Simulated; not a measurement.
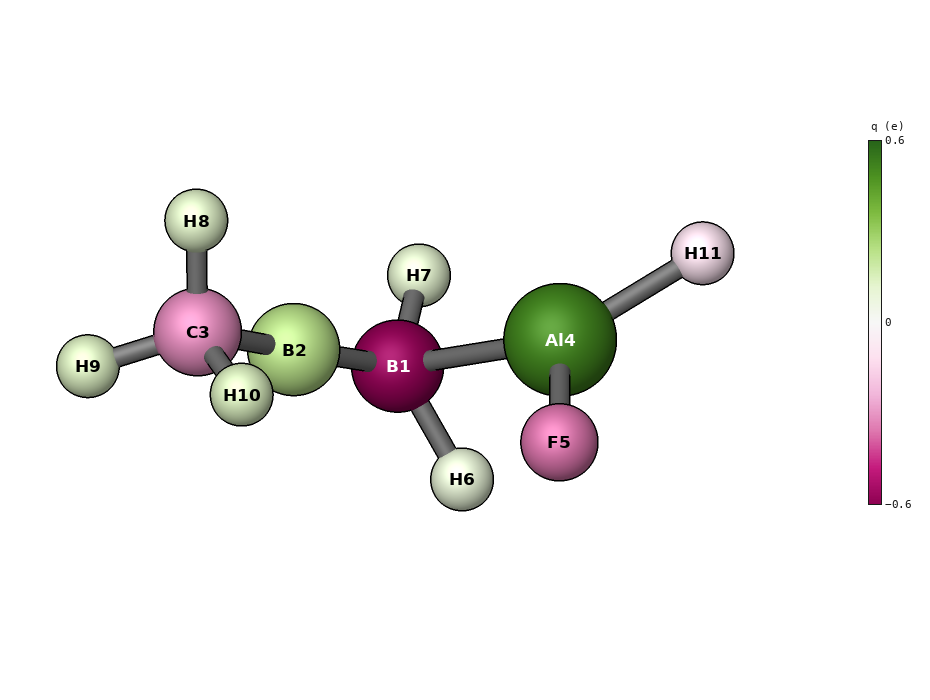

Atoms are coloured by their Mulliken charges. The computed structure is the end point of a PBE0-D4/def2-TZVP optimisation. Method: RKS ωB97M-V/def2-TZVPP.

Give the Mulliken charges atom by atom.

| atom | value (e) |
| --- | --- |
| B1 | −0.59 |
| B2 | 0.23 |
| C3 | −0.32 |
| Al4 | 0.51 |
| F5 | −0.36 |
| H6 | 0.09 |
| H7 | 0.11 |
| H8 | 0.13 |
| H9 | 0.14 |
| H10 | 0.14 |
| H11 | −0.10 |

Mulliken values depend strongly on the basis set and can even reverse the polarity of a bond.

Timing: the wB97M-V/def2-TZVPP single point behind this (11 atoms in its input) took 11 s on 4 threads (processor not recorded). The program was a development build.
